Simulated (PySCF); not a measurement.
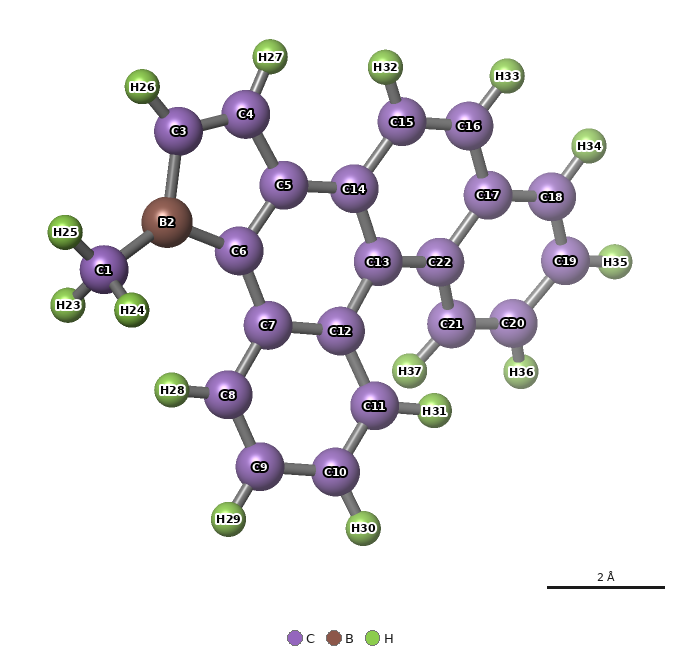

**Figure 1.** The structure (ball-and-stick view, seen at a tilt; atoms are numbered from 1 in the order of the input). Bond lengths as drawn: B–C 1.57 to 1.58 Å, C–C 1.34 to 1.47 Å and C–H 1.08 to 1.09 Å.

**Excited-state calculation, with input and output: C$_{21}$H$_{15}$B**

C$_{21}$H$_{15}$B, SMILES CB1C=Cc2c1c1ccccc1c1c2ccc2ccccc21, computed with TDDFT CAM-B3LYP/def2-SVP, vertical, gas phase, core orbitals frozen in the response, virtual orbitals cut by energy (PySCF 2.14.0).

The geometry comes from this level: GFN2-xTB.

### Input
```
{"job": {"kind": "uv", "basis": "def2-SVP", "grid": 1, "kgrid": 0, "vcut": 1.5, "nstates": 6, "ntriplets": 2, "tda": false, "delta": [], "pop": true, "xc": "CAM-B3LYP"}, "charge": 0, "multiplicity": 1}
C      4.801899    -0.783715    -0.448591
B      3.347462    -1.365375    -0.372802
C      2.960558    -2.878826    -0.233530
C      1.649415    -2.956107     0.028795
C      1.016050    -1.624189     0.042153
C      1.951716    -0.638803    -0.236547
C      1.551836     0.717486    -0.197264
C      2.475679     1.768762    -0.375724
C      2.108775     3.075208    -0.210009
C      0.809846     3.380660     0.214401
C     -0.121947     2.386803     0.350496
C      0.186881     1.041284     0.061456
C     -0.790174    -0.001967     0.117324
C     -0.349932    -1.339276     0.251333
C     -1.283800    -2.347848     0.618664
C     -2.592386    -2.056279     0.804910
C     -3.101023    -0.772598     0.468918
C     -4.481447    -0.516856     0.488468
C     -4.984688     0.675253     0.035647
C     -4.117508     1.619592    -0.517336
C     -2.761658     1.404424    -0.519285
C     -2.205248     0.241282     0.045563
H      4.951900    -0.189825    -1.349952
H      4.999141    -0.116563     0.390654
H      5.567349    -1.556181    -0.436950
H      3.586685    -3.755649    -0.293716
H      1.088489    -3.863122     0.191887
H      3.492060     1.518799    -0.630367
H      2.824969     3.870728    -0.358661
H      0.548943     4.402517     0.448735
H     -1.097354     2.629807     0.742541
H     -0.924784    -3.350073     0.792366
H     -3.284893    -2.810158     1.151673
H     -5.145609    -1.290182     0.847295
H     -6.047339     0.868107     0.060588
H     -4.519333     2.520899    -0.956864
H     -2.117680     2.113834    -1.015709
```

The first line tells a small driver script what to run in PySCF; the rest is the geometry in Å.

Run on 2 CPU threads, shared host.

Command:
```bash
OMP_NUM_THREADS=2 python <driver script> task.json out
```

### The program's output
```
start: PBE on a coarse grid of 31237 points
cycle   1  E = -832.0770731443  dE =  3.396e+00  |g| = 8.276e-01  |ddm| = 8.912e+00
cycle   2  E = -831.8662992920  dE =  2.108e-01  |g| = 1.193e+00  |ddm| = 2.908e+00
cycle   3  E = -832.2021930292  dE = -3.359e-01  |g| = 5.062e-01  |ddm| = 2.181e+00
cycle   4  E = -832.2816733516  dE = -7.948e-02  |g| = 8.999e-02  |ddm| = 8.174e-01
cycle   5  E = -832.2828299319  dE = -1.157e-03  |g| = 6.844e-02  |ddm| = 2.378e-01
cycle   6  E = -832.2841292751  dE = -1.299e-03  |g| = 1.847e-02  |ddm| = 1.089e-01
cycle   7  E = -832.2842019140  dE = -7.264e-05  |g| = 9.142e-03  |ddm| = 3.392e-02
final grid: 136742 points
cycle   8  E = -833.0396308617  dE = -1.475e-02  |g| = 3.800e-02  |ddm| = 8.313e-01
cycle   9  E = -833.0402715331  dE = -6.407e-04  |g| = 2.471e-02  |ddm| = 1.681e-01
cycle  10  E = -833.0404378201  dE = -1.663e-04  |g| = 1.320e-02  |ddm| = 5.307e-02
cycle  11  E = -833.0404965721  dE = -5.875e-05  |g| = 4.733e-03  |ddm| = 2.814e-02
cycle  12  E = -833.0405064345  dE = -9.862e-06  |g| = 1.204e-03  |ddm| = 1.001e-02
cycle  13  E = -833.0405073268  dE = -8.924e-07  |g| = 6.835e-04  |ddm| = 3.361e-03
cycle  14  E = -833.0405070670  dE =  2.599e-07  |g| = 2.240e-04  |ddm| = 2.305e-03
cycle  15  E = -833.0405073101  dE = -2.431e-07  |g| = 9.797e-05  |ddm| = 7.556e-04
converged SCF energy = -833.0405073101

Static polarisability (au): isotropic 248.611, principal 104.456 277.924 363.453

Singlet excitations
state   eV       nm        f      main configurations
  1   2.2966    539.9   0.01886   H->L 0.89
  2   3.2554    380.9   0.05073   H-1->L 0.77, H->L+1 0.13
  3   4.0648    305.0   0.16151   H->L+1 0.67, H-1->L 0.10
  4   4.3630    284.2   0.10588   H-1->L+1 0.56, H-2->L 0.18
  5   4.5642    271.6   0.01869   H-5->L 0.69, H-6->L 0.09
  6   4.6033    269.3   0.14568   H-2->L 0.31, H-3->L 0.18, H-1->L+1 0.12

Triplet excitations (Tamm-Dancoff, eV): 1.4795 2.7410
```

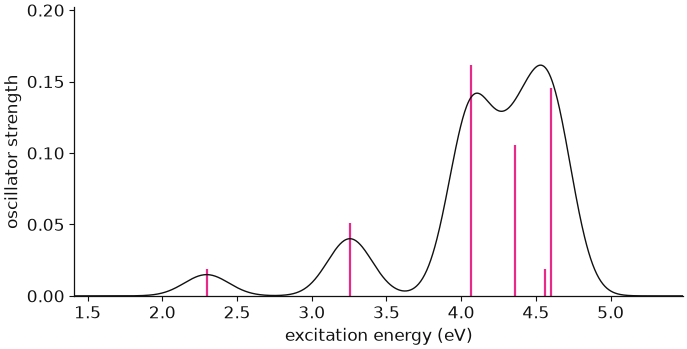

**Figure 2.** Computed excitations as sticks (degenerate states added up, dark ones marked on the axis), with a Gaussian envelope of 0.35 eV full width at half maximum, scaled to the tallest. Of the 6 states the lowest lies at 2.30 eV (f = 0.019); the strongest line is at 4.06 eV, or 305 nm (f = 0.162).

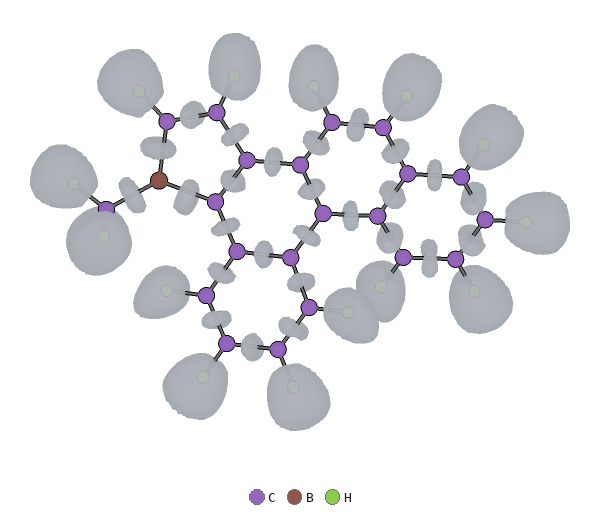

**Figure 3.** Isosurface of the ELF at 0.85 (grey), seen face on. Only the valence region is drawn (cores and ρ < 0.01 e/Å³ removed). Values along the shortest contacts: C–C (1.34 Å): the ELF peaks at about 0.95 between the atoms; a double or triple bond.

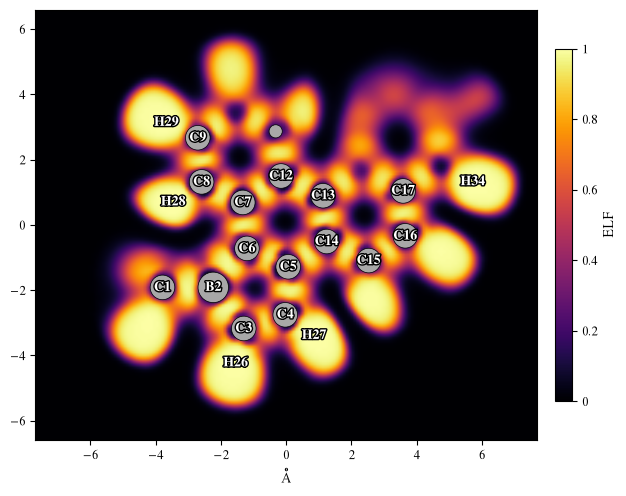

**Figure 4.** ELF on the plane of atoms B2, C3 and H26. Grey discs, where drawn, cover atomic cores. Atoms in the plane: C, B and H. C–C (1.34 Å): the ELF peaks at about 0.95 between the atoms; a double or triple bond. C–H (1.08 Å): the ELF climbs to about 1 towards the hydrogen, as it does in any bond to H; a covalent bond by its length. C–C (1.39 Å): the ELF peaks at about 0.95 between the atoms (localised, shared-pair bonding). C–C (1.43 Å): the ELF peaks at about 0.95 between the atoms (a covalent bond).

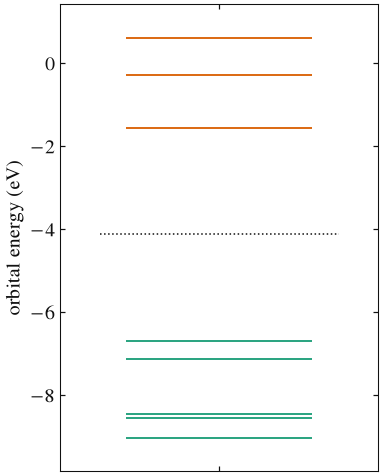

**Figure 5.** Orbital energies near the frontier; the dotted line parts filled from empty levels, and levels within 0.02 eV of each other stand side by side. Highest filled −6.71 eV, lowest empty −1.57 eV, 5.14 eV apart.

### Summary

| quantity | value |
| --- | --- |
| outcome | converged |
| total energy | −833.040507 hartree |
| HOMO | −6.71 eV |
| LUMO | −1.57 eV |
| dipole moment | 0.48 D |
| mean polarisability | 248.61 a.u. |
| lowest singlet excitation | 2.30 eV |
| wall time | 52 s (CPU time 94 s) |
| peak memory | 1.3 GiB |

Hardware used: 2 threads of AMD EPYC 7R43. The machine was shared with other jobs.
